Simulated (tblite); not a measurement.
**Run report: C$_{3}$H$_{15}$BO$_{2}$Si$_{3}$, frequency calculation**

C$_{3}$H$_{15}$BO$_{2}$Si$_{3}$, computed with GFN2-xTB harmonic vibrations, gas phase (tblite 0.8.0).

It belongs to a series of runs on one base structure; here: H on Si replaced by B(OH)2.

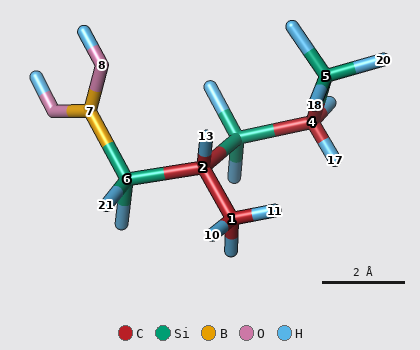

*The input geometry (stick view, seen at a tilt; atoms are numbered from 1 in the order of the input).*

Bond lengths as drawn: B–O 1.35 to 1.36 Å, B–Si 1.96 Å, C–C 1.53 Å, C–H 1.09 to 1.10 Å, C–Si 1.90 to 1.92 Å, H–O 0.96 Å and H–Si 1.47 to 1.48 Å.

**Input file**
```
{"job": {"kind": "ir", "xc": "GFN2-xTB", "basis": "xTB"}, "charge": 0, "multiplicity": 1}
C      0.011452    -2.046435     1.012085
C     -0.371972    -0.682628     0.440707
Si     0.717052    -0.212229    -1.044396
C      2.561755    -0.205735    -0.571944
Si     3.016464     0.874196     0.919548
Si    -2.239998    -0.584531     0.024006
B     -2.725285     1.226258    -0.563704
O     -2.246942     2.287830     0.129930
O     -3.517711     1.376578    -1.652017
H     -0.612797    -2.295616     1.868079
H      1.051723    -2.062354     1.335829
H     -0.125252    -2.824931     0.264985
H     -0.191559     0.066396     1.219383
H      0.364171     1.132881    -1.530463
H      0.512687    -1.166240    -2.148459
H      3.133691     0.129418    -1.437159
H      2.885834    -1.228420    -0.379974
H      2.500904     0.289733     2.160532
H      2.475195     2.225787     0.754090
H      4.477982     0.968818     1.032255
H     -2.952137    -1.045391     1.239830
H     -2.522064    -1.645077    -0.963304
H     -2.481178     3.170406    -0.170373
H     -3.733749     2.271052    -1.931909
```

The first line tells a small driver script what to run in tblite; the rest is the geometry in Å.

Run as:
```bash
OMP_NUM_THREADS=1 python <driver script> task.json out
```

**Log**
```
mode    cm-1     km/mol
  1       9.4      0.52
  2      22.1      1.18
  3      40.4      2.73
  4      54.1      0.36
  5      69.3      0.96
  6      99.3      0.24
  7     133.8      0.48
  8     155.2      2.35
  9     201.7      2.64
 10     216.7      0.25
 11     230.5      0.67
 12     263.2      2.19
 13     275.8      2.76
 14     349.1      7.82
 15     389.3     22.01
 16     464.6     52.40
 17     477.2     34.09
 18     496.9     15.91
 19     520.6     62.70
 20     567.4     18.39
 21     580.9     16.25
 22     583.1      1.07
 23     594.2     14.57
 24     632.1     18.54
 25     632.3    324.68
 26     664.6     48.35
 27     707.7     53.20
 28     710.4    480.03
 29     741.0    149.58
 30     779.7    303.76
 31     782.8    118.80
 32     797.7    339.51
 33     804.2    231.75
 34     812.7    316.45
 35     823.3    249.76
 36     828.4    162.13
 37     929.1    219.66
 38     974.5     14.34
 39     989.0     10.07
 40    1018.7      4.46
 41    1043.7     17.38
 42    1084.3     21.57
 43    1134.1     65.71
 44    1140.3     64.17
 45    1217.7    368.61
 46    1235.4     59.53
 47    1270.2      5.19
 48    1417.6      1.25
 49    1463.0      0.17
 50    1511.5      1.48
 51    1517.9      1.72
 52    2099.4    401.80
 53    2153.8     65.48
 54    2169.4    599.25
 55    2184.4    271.52
 56    2215.5    445.13
 57    2242.1    467.33
 58    2246.2    157.54
 59    2911.2     46.90
 60    2973.3     50.65
 61    2984.5     15.75
 62    2996.8     55.50
 63    3014.9     40.99
 64    3030.4     28.32
 65    3521.2     17.52
 66    3530.2     12.55
```

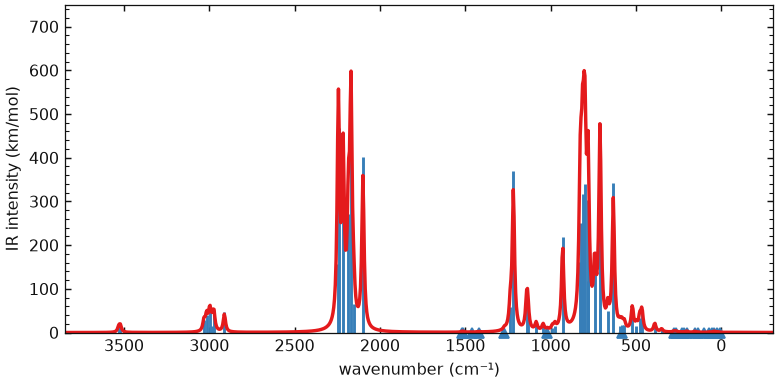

*Harmonic infrared spectrum, unscaled: sticks (degenerate modes added up, dark ones marked on the axis) with a Lorentzian envelope of 16 cm⁻¹ full width, scaled to the tallest stick.*

66 modes from 9 to 3530 cm⁻¹, none imaginary. The strongest line is at 2169 cm⁻¹ (599 km/mol).

**Summary**

| quantity | value |
| --- | --- |
| outcome | converged |
| total energy | −780.4389 eV |
| zero-point energy | 106.8350 kcal/mol |
| hardware | 1 CPU thread, shared host |
| wall time | 2.7 s |
| peak memory | 0.18 GiB |

Hardware: one thread of Arm Neoverse N1. The machine was shared with other jobs.
